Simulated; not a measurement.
**GdAl (CsCl type): the equilibrium volume**

Aim: the volume at which the pressure of GdAl (CsCl type) vanishes. This structure was made by substitution into a known type, so it needn't be the compound's stable form.

Computed with an electronic-structure code (DFT PBE+U (U_eff = 6 eV on Gd 4f), scalar-relativistic, plane waves, PAW, unless a step's input says otherwise).

1 further run of the same task is left out (it didn't finish). Runs told in other sessions of the task aren't counted.

## (1) The starting structure

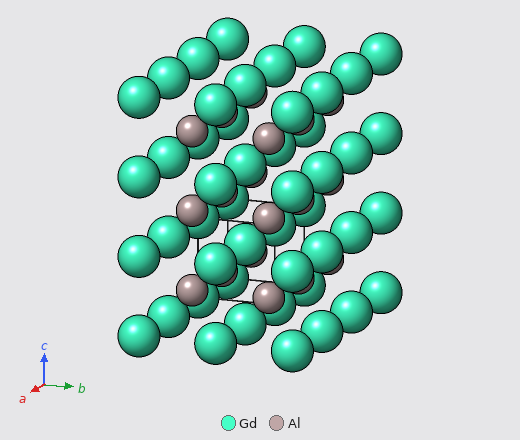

The starting structure, seen slightly off an axis (gadolinium teal, aluminium light grey). 3×2×3 cells are drawn. Atoms on the faces are drawn again on the opposite ones.

Structure file:

```xyz
2
Lattice="3.5846 0.0000 0.0000 0.0000 3.5846 0.0000 0.0000 0.0000 3.5846" Properties=species:S:1:pos:R:3 pbc="T T T"
Gd    0.0000    0.0000    0.0000
Al    1.7923    1.7923    1.7923
```

The moments start at Gd 7.00 μB.

## (2) Seeding the open shells on a coarse mesh

Contents of input.yaml:

```yaml
crystal:
  lattice:
    - [3.5846050411, 0.0, 0.0]
    - [0.0, 3.5846050411, 0.0]
    - [0.0, 0.0, 3.5846050411]
  atoms:
    - { symbol: Gd, position: [0.0, 0.0, 0.0], spin: 7.0 }
    - { symbol: Al, position: [0.5, 0.5, 0.5] }
basis:
  ecutwfc: 420
  ecutrho_ratio: 4
kpoints:
  mp_grid: { grid: [4, 4, 4] }
hamiltonian:
  xc: pbe
  hubbard: { sites: [{ species: Gd, l: f, u_eff: 6.0 }] }
scf:
  occupations: { method: gaussian, width: 0.05 }
output:
  forces: true
  stress: true
  eigenvalues: true
  populations: true
  hubbard: { sites: [{ species: Gd, l: f }] }
magnetization:
  spin_polarized: true
```

Command:

```bash
$ dft run input.yaml --threads 2 --pin off --max-ram 2662MiB --backend cpu --events-out ev --progress --plain --runs-dir out
```

Output:

```text
Warning: RAYON_NUM_THREADS=2 ignored (pool sized by the plan → 2); use --threads N
Gd: projections on atomic orbitals take those of the free atom [Kr 4d10] 4f7 5s2 5p6 5d1 6s2, of charge +0.00 (hamiltonian.pseudopotentials.projection_atoms); the dataset's partial waves leave at most 2.5e-4 of an orbital's norm unspanned inside its sphere
Al: projections on atomic orbitals take those of the free atom [Ne] 3s2 3p1, of charge +0.00 (hamiltonian.pseudopotentials.projection_atoms); the dataset's partial waves leave at most 3.3e-8 of an orbital's norm unspanned inside its sphere
Engine: dft, aarch64-unknown-linux-gnu
Pseudopotentials: kind: paw
Pseudopotential: Gd, paw, valence charge 18, recommended cutoff 420 eV (normal), Gd.paw
Pseudopotential: Al, paw, valence charge 3, recommended cutoff 420 eV (normal), Al.paw
Functional definition: PBE
  parameter kappa = 0.804
  parameter beta = 0.06672455060314922
  exchange = pbe_x(kappa = kappa, mu = beta*pi^2/3)
  correlation = pbe_c(beta = beta)
Crystal: 2 atoms, lattice volume = 46.060 Å³
Basis set: ecut = 420 eV, 895 PW (Γ), exchange–correlation on 48×48×48 points (8 copies of the dense FFT grid, shifted against one another)
Bands: 18, of which v1, the nominal top of the filled ones, is band 11 counted from 1 (10 counted from 0)
Symmetry: 48 space group operations
Space group: Pm-3m (ITA 221), of the structure as read, at distance tolerance 3.6e-5 Å
Magnetic group: BNS 221.92 (UNI 1594), of the structure as read, at distance tolerance 3.6e-5 Å
k-points: 10 of 64
Non-local potential: Gd, projectors of the file, l = 0: 3, l = 1: 2, l = 2: 2, l = 3: 3
Non-local potential: Al, projectors of the file, l = 0: 2, l = 1: 2, l = 2: 1
PAW form: soft (Blöchl's): semilocal exchange-correlation on the pseudo side does not see the compensation charge
PAW one-centre angular grid: Gd, 590 points (default); XC on 64 Gauss nodes
PAW one-centre angular grid: Al, 110 points (default); XC on 64 Gauss nodes
Initial density: superposition of atomic densities (chi_scale 0.1, normalization cell)
Starting moments: Σ|m| = 7 μB on 1 of 2 sites
Initial wavefunctions: pseudopotential atomic-orbital guess
Functional: x = pbe(κ = 0.804, μ = 0.2195149727645171), c = pbe(β = 0.06672455060314922)
SCF iter   1: F=—  HF=-9869.337682 eV  |F-HF|=—  |Δ(HF+E_count)|=         —  Δρ=4.94e-2 (↑1.03e-2 ↓4.94e-2)  dr2=1.10e0  dr2_m=3.09e-1  M=7.153 μB ∫|m|=7.198 μB  β_m=0.30  ethr=3.10e-3  ⟨swp⟩=5.8  Hψ=1764  notcnv=0
Mixer restart at iter 1: flushing history
preconditioner: auto → none  [metal: Δε(μ)=0.059 eV  Ē_g=12.915 eV  σ=0.050 eV  W_gap=0.46  n_scr=6 (ndim 8)  ℏωp=23.8 eV  f_vac=0.000  D(μ)=1.79/eV (n_scr^D=18)  sad-step TF]
SCF iter   2: F=—  HF=-9869.789013 eV  |F-HF|=—  |Δ(HF+E_count)|=   4.51e-1  Δρ=3.76e-2 (↑1.09e-2 ↓3.76e-2)  dr2=5.84e-1  dr2_m=2.10e-1  M=7.156 μB ∫|m|=7.214 μB  β_m=0.60  ethr=3.10e-3  ⟨swp⟩=2.5  Hψ=785  notcnv=0  defer=18
SCF iter   3: F=—  HF=-9870.365001 eV  |F-HF|=—  |Δ(HF+E_count)|=   5.76e-1  Δρ=7.65e-3 (↑7.65e-3 ↓6.44e-3)  dr2=9.12e-2  dr2_m=4.34e-4  M=7.149 μB ∫|m|=7.259 μB  β_m=0.55  ethr=2.78e-3  ⟨swp⟩=2.5  Hψ=660  notcnv=0  defer=17
SCF iter   4: F=—  HF=-9870.317653 eV  |F-HF|=—  |Δ(HF+E_count)|=   4.73e-2  Δρ=1.64e-3 (↑1.64e-3 ↓1.64e-3)  dr2=2.78e-3  dr2_m=6.28e-4  M=7.147 μB ∫|m|=7.281 μB  β_m=0.64  ethr=4.34e-4  ⟨swp⟩=3.1  Hψ=911  notcnv=0  defer=17
SCF iter   5: F=—  HF=-9870.324538 eV  |F-HF|=—  |Δ(HF+E_count)|=   6.89e-3  Δρ=8.82e-4 (↑4.94e-4 ↓8.82e-4)  dr2=5.68e-4  dr2_m=1.45e-4  M=7.154 μB ∫|m|=7.286 μB  β_m=0.69  ethr=1.32e-5  ⟨swp⟩=2.1  Hψ=792  notcnv=0  defer=17
SCF iter   6: F=—  HF=-9870.324844 eV  |F-HF|=—  |Δ(HF+E_count)|=   3.06e-4  Δρ=2.57e-4 (↑2.57e-4 ↓1.56e-4)  dr2=1.29e-5  dr2_m=1.61e-5  M=7.155 μB ∫|m|=7.292 μB  β_m=0.83  ethr=2.71e-6  ⟨swp⟩=2.0  Hψ=593  notcnv=0  defer=17
SCF iter   7: F=—  HF=-9870.324910 eV  |F-HF|=—  |Δ(HF+E_count)|=   6.57e-5  Δρ=7.35e-5 (↑5.71e-5 ↓7.35e-5)  dr2=3.95e-6  dr2_m=1.27e-6  M=7.156 μB ∫|m|=7.294 μB  β_m=0.82  ethr=6.14e-8  ⟨swp⟩=2.4  Hψ=581  notcnv=0  defer=17
SCF iter   8: F=—  HF=-9870.324914 eV  |F-HF|=—  |Δ(HF+E_count)|=   4.23e-6  Δρ=2.00e-5 (↑2.00e-5 ↓1.25e-5)  dr2=8.89e-8  dr2_m=1.04e-7  M=7.156 μB ∫|m|=7.295 μB  β_m=0.91  ethr=1.88e-8  ⟨swp⟩=2.5  Hψ=575  notcnv=0  defer=17
SCF iter   9: F=-9870.324914 eV  HF=-9870.324914 eV  |F-HF|=5.59e-9  |Δ(HF+E_count)|=   5.25e-7  Δρ=2.33e-6 (↑1.71e-6 ↓2.33e-6)  dr2=2.52e-10  dr2_m=1.69e-9  M=7.156 μB ∫|m|=7.295 μB  ethr=4.23e-10  ⟨swp⟩=5.9  Hψ=1705  notcnv=0
SCF 1 converged in 9 iterations: F = -9870.324914 eV  dr2 = 2.52e-10
SCF converged after 9 iterations
Magnetization: 7.1557 μB (14.0779 up, 6.9221 down)
Absolute magnetization: 7.2953 μB (∫|ρ↑−ρ↓|, with the PAW one-centre terms)
Spin contamination: 0.0136 ħ² per cell (⟨S²⟩ above its minimum at these occupations)
Per-site moments (μB) at R_I (Å): [(7.108285045511722, 1.2805480991021243), (-0.05627621824285051, 1.2805480991021243)]
Free energy (F): -9870.324914 eV
Harris-Foulkes:  -9870.324914 eV  (|F-HF|=5.59e-9)
Internal energy: -9870.323773 eV  (E = F + TS)
E sigma→0 (E₀):  -9870.324343 eV
Entropy (-TS):   -0.001142 eV (-0.571 meV/atom)
Fermi energy:    11.554105 eV
--- Per-component energies (eV) ---
  E_band       = -44.377142
  E_kinetic    = 429.201149
  E_local      = -2308.153786  (includes V_loc(G=0)·N_el)
  E_nonlocal   = 294.694715
  E_hartree    = 974.524688
  E_xc         = -274.685622
  E_vxc        = -284.030583  (∫ρ·V_xc dr)
  E_hubbard    = 0.073006  (on-site DFT+U / exact-exchange correction)
  E_vhub       = -20.895370  (the Hubbard potential's part of the band-sum identity)
  E_paw        = -6914.311189  (= ΣΔE_a)
  E_vpaw       = -104.242590  (= ΣTr[D̂ρ^β])
  E_aug_tail   = -0.000002  (compensation charges beyond the density's cutoff)
  E_ewald      = -2071.666733
  E_smearing   = -0.001142  (= −TS)
  E_closure    = 0.000000  (closes the sum)
  Σ components = -9870.324914   (vs F -9870.324914, Δ=0.00e0)
--- Forces (eV/Å), atoms counted from 1 ---
  atom   1  Gd    -0.00000000    -0.00000000    -0.00000000
  atom   2  Al     0.00000000    -0.00000000    -0.00000000
  max |Σ_I F_I| component: 4.93e-31 eV/Å
--- Stress (GPa, compression-positive) ---
        3.902373       0.000000       0.000000
        0.000000       3.902373       0.000000
        0.000000       0.000000       3.902373
  P = ⅓ Tr σ = 3.9024 GPa (39.024 kbar)
--- Band table (eV; the first three rows and the last of 20) ---
  k-point 0 ↑: bands = ["-33.6421", "-10.8609", "-10.8609", "-10.8609", "3.6480", "3.6480", "3.6480", "3.6744", "3.6744", "3.6744", "3.6975", "3.9282", "10.4689", "10.4689", "15.2584", "15.2584", "15.2584", "15.4426"]
  k-point 1 ↑: bands = ["-33.6305", "-11.0815", "-10.8409", "-10.8409", "3.6275", "3.6280", "3.6572", "3.6572", "3.6885", "3.6940", "3.6940", "4.8463", "9.8572", "10.9072", "13.1302", "13.1302", "14.8088", "15.6784"]
  k-point 2 ↑: bands = ["-33.6189", "-11.2918", "-10.8207", "-10.8207", "3.5881", "3.6069", "3.6603", "3.6603", "3.6795", "3.7207", "3.7207", "6.9063", "7.4343", "11.4825", "12.2429", "12.2429", "15.9425", "17.0071"]
  k-point 9 ↓: bands = ["-30.4424", "-8.9218", "-8.9218", "-8.9218", "9.0039", "9.0039", "9.0039", "10.0070", "14.8624", "14.8624", "14.8624", "14.9955", "14.9955", "14.9955", "15.2340", "16.5120", "16.5120", "16.5120"]
Occupation matrices written to <dir>
--- Löwdin populations: 2 sites ---
  site symbol       q [e]    m [muB]
     0     Gd     17.7659     7.2538
     1     Al      3.1915    -0.0943
  spilling = 0.002029 (of n_electrons = 21.000000)
--- Occupation matrices: 1 shell (run DFT+U table (all-electron-ortho-atomic); ε = 3.42e-4) ---
  Gd0 f_4F: site group Oh (m-3m)
  Gd0 f_4F up     Tr n = 6.9947  λ = 0.998 0.999 0.999 0.999 1.000 1.000 1.000  [xyz 1.00 (A2u 1.00) A2u(1.00) | 3× z3 0.33 (T1u 1.00) T1u(1.00) | 3× z(x2-y2) 0.33 (T2u 1.00) T2u(1.00)]
  Gd0 f_4F dn     Tr n = 0.0191  λ = 0.001 0.001 0.001 0.001 0.005 0.005 0.005  [3× z3 0.33 (T1u 1.00) T1u(1.00) | xyz 1.00 (A2u 1.00) A2u(1.00) | 3× z(x2-y2) 0.33 (T2u 1.00) T2u(1.00)]
  Tr n, λ and their labels are of the run-group-symmetrised matrices; stabiliser: 48 of 96 elements of G0×{1,Θ} (closed), max defect 3.9e-15 at τ = 7.3e-5
```

It took 1.8 s on 2 threads of Arm Neoverse V2, shared host; peak memory 0.34 GiB.

Read off: volume 23.030 Å³/atom, pressure 3.90 GPa, no gap, spin moments in the atoms' spheres Gd 7.11; Al -0.06 μB.

## (3) The same volume on a finer mesh

Changes to input.yaml since step 2:

```diff
@@ -12,3 +12,3 @@
 kpoints:
-  mp_grid: { grid: [4, 4, 4] }
+  mp_grid: { grid: [8, 8, 8] }
 hamiltonian:
@@ -18,2 +18,3 @@
   occupations: { method: gaussian, width: 0.05 }
+  lower_state_search: "off"
 output:
@@ -26 +27,7 @@
   spin_polarized: true
+checkpoint:
+  read: start.run
+  write: ck
+  compress: false
+  write_wavefunctions: false
+  write_every: 100000
```

start.run holds the state that an earlier run reached from these same starting moments.

Command:

```bash
$ dft run input.yaml --threads 2 --pin off --max-ram 2662MiB --backend cpu --events-out ev --progress --plain --runs-dir out
```

Output:

```text
Warning: RAYON_NUM_THREADS=2 ignored (pool sized by the plan → 2); use --threads N
Gd: projections on atomic orbitals take those of the free atom [Kr 4d10] 4f7 5s2 5p6 5d1 6s2, of charge +0.00 (hamiltonian.pseudopotentials.projection_atoms); the dataset's partial waves leave at most 2.5e-4 of an orbital's norm unspanned inside its sphere
Al: projections on atomic orbitals take those of the free atom [Ne] 3s2 3p1, of charge +0.00 (hamiltonian.pseudopotentials.projection_atoms); the dataset's partial waves leave at most 3.3e-8 of an orbital's norm unspanned inside its sphere
[... 9 set-up lines as earlier in the session ...]
Crystal: 2 atoms, lattice volume = 46.060 Å³
Basis set: ecut = 420 eV, 895 PW (Γ), exchange–correlation on 48×48×48 points (8 copies of the dense FFT grid, shifted against one another)
Bands: 18, of which v1, the nominal top of the filled ones, is band 11 counted from 1 (10 counted from 0)
[... 2 set-up lines as earlier in the session ...]
Magnetic group: BNS 221.92 (UNI 1594), of the structure as read, at distance tolerance 3.6e-5 Å
k-points: 35 of 512
[... 5 set-up lines as earlier in the session ...]
Initial density: read from a saved state, or passed on in memory by an earlier SCF of this step, an earlier step, the calling program or the single point that the run made first
Stability of the state it starts from, as read at its close in the collinear treatment: not read negative (Ritz values of 1 − χ₀K, real part plus size of imaginary part, from 0.68 to 0.86, by its mixing steps under the symmetry group of the SCF that read it); its run was given moments
Starting moments: Σ|m| = 7 μB on 1 of 2 sites; this step starts from the density that it was given
[... 2 set-up lines as earlier in the session ...]
iter 1 solved again at ethr=3.43e-5 eV; its pass at ethr=3.10e-3 eV (dr2=7.19e-3 eV) is discarded
SCF iter   1: F=—  HF=-9870.320679 eV  |F-HF|=—  |Δ(HF+E_count)|=         —  Δρ=1.58e-3 (↑1.35e-3 ↓1.58e-3)  dr2=7.32e-3  dr2_m=2.00e-5  M=7.144 μB ∫|m|=7.289 μB  β_m=0.30  ethr=3.43e-5  ⟨swp⟩=1.6  Hψ=8098  notcnv=0
preconditioner: auto → none  [insulator: Δε(μ)=0.060 eV  Ē_g=13.526 eV  σ=0.050 eV  W_gap=0.60  n_scr=6 (ndim 8)  ℏωp=23.8 eV  f_vac=0.000  D(μ)=0.95/eV (n_scr^D=6)  ε∞_Penn≈4.1]
SCF iter   2: F=—  HF=-9870.318902 eV  |F-HF|=—  |Δ(HF+E_count)|=   1.78e-3  Δρ=9.36e-4 (↑6.61e-4 ↓9.36e-4)  dr2=1.31e-3  dr2_m=2.27e-5  M=7.137 μB ∫|m|=7.284 μB  β_m=0.40  ethr=3.43e-5  ⟨swp⟩=2.1  Hψ=1515  notcnv=0
SCF iter   3: F=—  HF=-9870.318766 eV  |F-HF|=—  |Δ(HF+E_count)|=   1.36e-4  Δρ=3.87e-4 (↑2.22e-4 ↓3.87e-4)  dr2=6.63e-5  dr2_m=1.82e-5  M=7.130 μB ∫|m|=7.279 μB  β_m=0.49  ethr=6.25e-6  ⟨swp⟩=2.0  Hψ=1812  notcnv=0
SCF iter   4: F=—  HF=-9870.318834 eV  |F-HF|=—  |Δ(HF+E_count)|=   6.77e-5  Δρ=1.77e-4 (↑1.01e-4 ↓1.77e-4)  dr2=8.36e-6  dr2_m=5.83e-6  M=7.128 μB ∫|m|=7.277 μB  β_m=0.61  ethr=3.16e-7  ⟨swp⟩=2.2  Hψ=1751  notcnv=0
SCF iter   5: F=—  HF=-9870.318862 eV  |F-HF|=—  |Δ(HF+E_count)|=   2.80e-5  Δρ=4.48e-5 (↑4.48e-5 ↓3.36e-5)  dr2=7.60e-8  dr2_m=6.39e-7  M=7.127 μB ∫|m|=7.275 μB  β_m=0.80  ethr=4.76e-10  ⟨swp⟩=5.4  Hψ=7142  notcnv=0
SCF iter   6: F=-9870.318866 eV  HF=-9870.318866 eV  |F-HF|=2.47e-8  |Δ(HF+E_count)|=   3.56e-6  Δρ=7.17e-6 (↑7.17e-6 ↓4.95e-6)  dr2=2.57e-8  dr2_m=1.18e-8  M=7.126 μB ∫|m|=7.274 μB  ethr=3.62e-10  ⟨swp⟩=7.2  Hψ=6283  notcnv=0
SCF 1 converged in 6 iterations: F = -9870.318866 eV  dr2 = 2.57e-8
SCF converged after 6 iterations
Magnetization: 7.1261 μB (14.0631 up, 6.9369 down)
Absolute magnetization: 7.2741 μB (∫|ρ↑−ρ↓|, with the PAW one-centre terms)
Spin contamination: 0.0218 ħ² per cell (⟨S²⟩ above its minimum at these occupations)
Per-site moments (μB) at R_I (Å): [(7.094246695773717, 1.2805480991021243), (-0.057850250959189366, 1.2805480991021243)]
Free energy (F): -9870.318866 eV
Harris-Foulkes:  -9870.318866 eV  (|F-HF|=2.47e-8)
Internal energy: -9870.317569 eV  (E = F + TS)
E sigma→0 (E₀):  -9870.318217 eV
Entropy (-TS):   -0.001297 eV (-0.648 meV/atom)
Fermi energy:    11.709190 eV
--- Per-component energies (eV) ---
  E_band       = -43.464002
  E_kinetic    = 429.081497
  E_local      = -2309.068406  (includes V_loc(G=0)·N_el)
  E_nonlocal   = 294.774300
  E_hartree    = 975.369249
  E_xc         = -274.628669
  E_vxc        = -283.971798  (∫ρ·V_xc dr)
  E_hubbard    = 0.071202  (on-site DFT+U / exact-exchange correction)
  E_vhub       = -20.896112  (the Hubbard potential's part of the band-sum identity)
  E_paw        = -6914.250008  (= ΣΔE_a)
  E_vpaw       = -104.130616  (= ΣTr[D̂ρ^β])
  E_aug_tail   = -0.000002  (compensation charges beyond the density's cutoff)
  E_ewald      = -2071.666733
  E_smearing   = -0.001297  (= −TS)
  E_closure    = 0.000000  (closes the sum)
  Σ components = -9870.318866   (vs F -9870.318866, Δ=0.00e0)
--- Forces (eV/Å), atoms counted from 1 ---
  atom   1  Gd    -0.00000000     0.00000000     0.00000000
  atom   2  Al     0.00000000     0.00000000     0.00000000
  max |Σ_I F_I| component: 5.09e-31 eV/Å
--- Stress (GPa, compression-positive) ---
        3.090449       0.000000       0.000000
        0.000000       3.090449      -0.000000
        0.000000      -0.000000       3.090449
  P = ⅓ Tr σ = 3.0904 GPa (30.904 kbar)
--- Band table (eV; the first three rows and the last of 70) ---
  k-point 0 ↑: bands = ["-33.5698", "-10.7903", "-10.7903", "-10.7903", "3.7095", "3.7095", "3.7095", "3.7385", "3.7385", "3.7385", "3.7565", "3.9142", "10.5113", "10.5113", "15.2335", "15.2335", "15.2335", "15.4872"]
  k-point 1 ↑: bands = ["-33.5665", "-10.8563", "-10.7844", "-10.7844", "3.7034", "3.7134", "3.7134", "3.7230", "3.7430", "3.7430", "3.7538", "4.1554", "10.4630", "10.6313", "14.1414", "14.1414", "14.7830", "15.5545"]
  k-point 2 ↑: bands = ["-33.5583", "-11.0117", "-10.7701", "-10.7701", "3.6888", "3.6914", "3.7191", "3.7191", "3.7474", "3.7579", "3.7579", "4.8324", "9.8691", "10.9544", "13.1438", "13.1438", "14.8273", "15.7259"]
  k-point 34 ↓: bands = ["-30.3763", "-8.8654", "-8.8654", "-8.8654", "8.9946", "8.9946", "8.9946", "9.9629", "14.9178", "14.9178", "14.9178", "15.0593", "15.0593", "15.0593", "15.2853", "16.5117", "16.5117", "16.5117"]
Occupation matrices written to <dir>
--- Löwdin populations: 2 sites ---
  site symbol       q [e]    m [muB]
     0     Gd     17.8313     7.2292
     1     Al      3.1238    -0.0966
  spilling = 0.002139 (of n_electrons = 21.000000)
--- Occupation matrices: 1 shell (run DFT+U table (all-electron-ortho-atomic); ε = 3.16e-4) ---
  Gd0 f_4F: site group Oh (m-3m)
  Gd0 f_4F up     Tr n = 6.9945  λ = 0.998 0.999 0.999 0.999 1.000 1.000 1.000  [xyz 1.00 (A2u 1.00) A2u(1.00) | 3× z3 0.33 (T1u 1.00) T1u(1.00) | 3× z(x2-y2) 0.33 (T2u 1.00) T2u(1.00)]
  Gd0 f_4F dn     Tr n = 0.0183  λ = 0.001 0.001 0.001 0.002 0.005 0.005 0.005  [3× z3 0.33 (T1u 1.00) T1u(1.00) | xyz 1.00 (A2u 1.00) A2u(1.00) | 3× z(x2-y2) 0.33 (T2u 1.00) T2u(1.00)]
  Tr n, λ and their labels are of the run-group-symmetrised matrices; stabiliser: 48 of 96 elements of G0×{1,Θ} (closed), max defect 3.9e-15 at τ = 6.7e-5
```

Run time: 2.7 s. Hardware: 2 threads of Arm Neoverse V2, shared host; peak memory 0.36 GiB.

This gives: volume 23.030 Å³/atom, pressure 3.09 GPa, a metal on this mesh, spin moments in the atoms' spheres Gd 7.09; Al -0.06 μB.

(Continued in part 2 of 3.)
